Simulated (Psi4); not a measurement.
**Frequency calculation of SiO$_{2}$**

System: SiO$_{2}$, SMILES O=[Si]=O.
Method: HF/6-31G, RHF (Psi4 1.11).

The geometry was optimised with hf/6-31G (4 decimals).

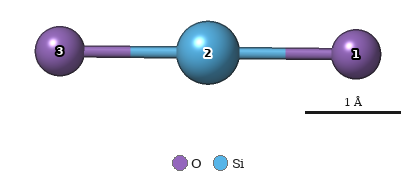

Figure 1. The structure (ball-and-stick view, seen at an oblique angle; atoms are numbered from 1 in the order of the input). Bond lengths as drawn: O–Si 1.56 Å.

**The input (run_ase.py)**
```python
import numpy as np
from ase.calculators.psi4 import Psi4
from ase.io import read
from ase.vibrations import Vibrations

atoms = read('o2si.sdf')
calc = Psi4(atoms=atoms, method='scf', basis='6-31G', memory='1600MB', num_threads=1, charge=0, multiplicity=1, label='calc')
atoms.calc = calc

vib = Vibrations(atoms, delta=0.02)
vib.run()
vib.summary()
```

**File o2si.sdf**
```

     RDKit          3D

  3  2  0  0  0  0  0  0  0  0999 V2000
    0.7225    1.2732    0.5372 O   0  0  0  0  0  0  0  0  0  0  0  0
   -0.0000    0.0000    0.0000 Si  0  0  0  0  0  4  0  0  0  0  0  0
   -0.7225   -1.2733   -0.5372 O   0  0  0  0  0  0  0  0  0  0  0  0
  2  1  2  0
  3  2  2  0
M  END
$$$$
```

Launched with:
```bash
python run_ase.py
```

**What the program printed**
```
gradient() will perform analytic gradient computation.

   => Loading Basis Set <=

    Name: 6-31G
    Role: ORBITAL
    Keyword: BASIS

         ---------------------------------------------------------
                                   SCF
                              RHF Reference
                        1 Threads,   1525 MiB Core
         ---------------------------------------------------------

  ==> Geometry <==

    Molecular point group: c1
    Full point group: C1

    Geometry (in Angstrom), charge = 0, multiplicity = 1:

       Center              X                  Y                   Z               Mass
    ------------   -----------------  -----------------  -----------------  -----------------
         O            0.722500000000     1.273226672970     0.531865406053    15.994914619570
         SI           0.000000000000     0.000026672970    -0.005334593947    27.976926534650
         O           -0.722500000000    -1.273273327030    -0.522534593947    15.994914619570

  Running in c1 symmetry.

  Rotational constants: A =  12720.13546  B =      0.21766  C =      0.21765 [cm^-1]
  Rotational constants: A = 381340067.49099  B =   6525.13531  C =   6525.02366 [MHz]
  Nuclear repulsion =   87.061967797295353

  Charge       = 0
  Multiplicity = 1
  Electrons    = 30
  Nalpha       = 15
  Nbeta        = 15

  ==> Algorithm <==

  SCF Algorithm Type is DF.
  DIIS enabled.
  MOM disabled.
  Fractional occupation disabled.
  Guess Type is SAD.
  Energy threshold   = 1.00e-08
  Density threshold  = 1.00e-08
  Integral threshold = 1.00e-12

  ==> Primary Basis <==

  Basis Set: 6-31G
    Blend: 6-31G
    Number of shells: 17
    Number of basis functions: 31
    Number of Cartesian functions: 31
    Spherical Harmonics?: false
    Max angular momentum: 1

   => Loading Basis Set <=

    Name: (6-31G AUX)
    Role: JKFIT
    Keyword: DF_BASIS_SCF

  ==> Integral Setup <==

  DFHelper Memory: AOs need 0.003 GiB; user supplied 1.118 GiB.
  SCF_SUBTYPE=INCORE selected. In-core MEM_DF algorithm will be used.
  Using in-core AOs.

  ==> MemDFJK: Density-Fitted J/K Matrices <==

    J tasked:                   Yes
    K tasked:                   Yes
    wK tasked:                   No
    Memory [MiB]:              1144
    Algorithm:                 Core
    Schwarz Cutoff:           1E-12
    Mask sparsity (%):       2.2893
    Fitting Condition:        1E-10

   => Auxiliary Basis Set <=

  Basis Set: (6-31G AUX)
    Blend: CC-PVDZ-JKFIT
    Number of shells: 84
    Number of basis functions: 292
    Number of Cartesian functions: 292
    Spherical Harmonics?: false
    Max angular momentum: 3

  Minimum eigenvalue in the overlap matrix is 3.5841899158E-02.
  Reciprocal condition number of the overlap matrix is 1.1788359387E-02.
    Using symmetric orthogonalization.

  ==> Pre-Iterations <==

  SCF Guess: Superposition of Atomic Densities via on-the-fly atomic UHF (no occupation information).

   -------------------------
    Irrep   Nso     Nmo
   -------------------------
     A         31      31
   -------------------------
    Total      31      31
   -------------------------

  ==> Iterations <==

                           Total Energy        Delta E     RMS |[F,P]|

   @DF-RHF iter SAD:  -437.33117154422433   -4.37331e+02   0.00000e+00
   @DF-RHF iter   1:  -438.19989973842962   -8.68728e-01   2.37867e-02 ADIIS/DIIS
   @DF-RHF iter   2:  -438.24563665342396   -4.57369e-02   2.36676e-02 ADIIS/DIIS
   @DF-RHF iter   3:  -438.46657166400877   -2.20935e-01   9.61582e-04 ADIIS/DIIS
   @DF-RHF iter   4:  -438.46782330386759   -1.25164e-03   3.26355e-04 ADIIS/DIIS
   @DF-RHF iter   5:  -438.46802188239337   -1.98579e-04   1.98444e-04 ADIIS/DIIS
   @DF-RHF iter   6:  -438.46805811518294   -3.62328e-05   9.53262e-05 DIIS
   @DF-RHF iter   7:  -438.46806694112416   -8.82594e-06   6.59442e-06 DIIS
   @DF-RHF iter   8:  -438.46806699429277   -5.31686e-08   1.94284e-06 DIIS
   @DF-RHF iter   9:  -438.46806700297907   -8.68630e-09   9.84263e-07 DIIS
   @DF-RHF iter  10:  -438.46806700677882   -3.79976e-09   3.25864e-07 DIIS
   @DF-RHF iter  11:  -438.46806700714228   -3.63457e-10   2.24686e-08 DIIS
   @DF-RHF iter  12:  -438.46806700714330   -1.02318e-12   4.30808e-09 DIIS
  Energy and wave function converged.

  ==> Post-Iterations <==

    Orbital Energies [Eh]
    ---------------------

    Doubly Occupied:

       1A    -68.934251     2A    -20.604924     3A    -20.604888
       4A     -6.300016     5A     -4.407006     6A     -4.401783
       7A     -4.401783     8A     -1.333291     9A     -1.311850
      10A     -0.646138    11A     -0.556860    12A     -0.556858
      13A     -0.541865    14A     -0.491799    15A     -0.491797

    Virtual:

      16A     -0.006921    17A      0.061533    18A      0.061585
      19A      0.246167    20A      0.325942    21A      0.325994
      22A      0.355334    23A      0.807594    24A      1.143071
      25A      1.143087    26A      1.266434    27A      1.279658
      28A      1.309757    29A      1.309765    30A      1.603913
      31A      1.954108

    Final Occupation by Irrep:
              A
    DOCC [    15 ]
    NA   [    15 ]
    NB   [    15 ]

  @DF-RHF Final Energy:  -438.46806700714330

   => Energetics <=

    Nuclear Repulsion Energy =             87.0619677972953525
    One-Electron Energy =                -779.8898527023613951
    Two-Electron Energy =                 254.3598178979227669
    Total Energy =                       -438.4680670071433042

Computation Completed

Properties will be evaluated at   0.000000,   0.000000,   0.000000 [a0]

Properties computed using the SCF density matrix

 Multipole Moments:

 ------------------------------------------------------------------------------------
     Multipole            Electronic (a.u.)      Nuclear  (a.u.)        Total (a.u.)
 ------------------------------------------------------------------------------------

 L = 1.  Multiply by 2.5417464519 to convert [e a0] to [Debye]
 Dipole X            :          0.0017669            0.0000000            0.0017669
 Dipole Y            :          0.0032450            0.0000004            0.0032453
 Dipole Z            :         -0.0249486           -0.0000715           -0.0250201
 Magnitude           :                                                    0.0252915

 ------------------------------------------------------------------------------------

	total time  =          0 seconds =       0.00 minutes

         ------------------------------------------------------------
                                   SCF GRAD
         ------------------------------------------------------------

  ==> Geometry <==

    Molecular point group: c1
    Full point group: C1

    Geometry (in Angstrom), charge = 0, multiplicity = 1:

       Center              X                  Y                   Z               Mass
    ------------   -----------------  -----------------  -----------------  -----------------
         O            0.722500000000     1.273226672970     0.531865406053    15.994914619570
         SI           0.000000000000     0.000026672970    -0.005334593947    27.976926534650
         O           -0.722500000000    -1.273273327030    -0.522534593947    15.994914619570

  Nuclear repulsion =   87.061967797295353

  ==> Basis Set <==

  Basis Set: 6-31G
    Blend: 6-31G
    Number of shells: 17
    Number of basis functions: 31
    Number of Cartesian functions: 31
    Spherical Harmonics?: false
    Max angular momentum: 1

  ==> DFJKGrad: Density-Fitted SCF Gradients <==

    Gradient:                    1
    J tasked:                  Yes
    K tasked:                  Yes
    wK tasked:                  No
    Integrals threads:           1
    Memory [MiB]:             1144
    Schwarz Cutoff:          1E-12
    Fitting Condition:       1E-10

   => Auxiliary Basis Set <=

  Basis Set: (6-31G AUX)
    Blend: CC-PVDZ-JKFIT
    Number of shells: 84
    Number of basis functions: 292
    Number of Cartesian functions: 292
    Spherical Harmonics?: false
    Max angular momentum: 3

  -Total Gradient:
     Atom            X                  Y                   Z
    ------   -----------------  -----------------  -----------------
       1       -0.000134557553    -0.000238468071     0.000169588757
       2       -0.002790449412    -0.004915077962    -0.002533082090
       3        0.002925006965     0.005153546034     0.002363493333

	total time  =          0 seconds =       0.00 minutes
```

**Standard output**
```
---------------------
  #    meV     cm^-1
---------------------
  0    2.0i     16.2i
  1    1.1i      9.2i
  2    0.0i      0.1i
  3    0.0i      0.0i
  4    0.0i      0.0i
  5   27.5     221.4
  6   27.6     222.3
  7  112.3     905.9
  8  161.0    1298.3
---------------------
Zero-point energy: 0.164 eV
```

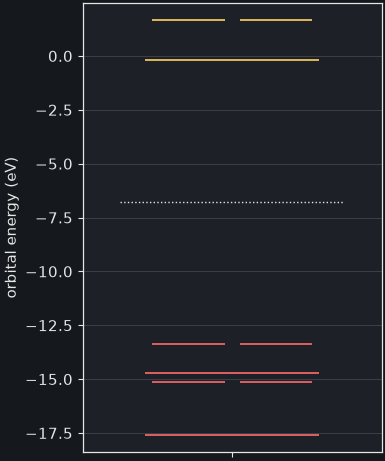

Figure 2. Orbital energies near the frontier; the dotted line parts filled from empty levels, and levels within 0.02 eV of each other stand side by side. Highest filled −13.37 eV, lowest empty −0.20 eV, 13.17 eV apart.

**Results in brief**

- outcome: converged
- total energy: −438.468112 hartree
- basis functions: 31
- HOMO: −13.37 eV
- LUMO: −0.19 eV
- dipole moment: 0.00 D
- hardware: 1 thread of AMD EPYC (Zen 5), 32 GiB of memory available, shared host
- wall time: 5.1 s
- peak memory: 0.23 GiB
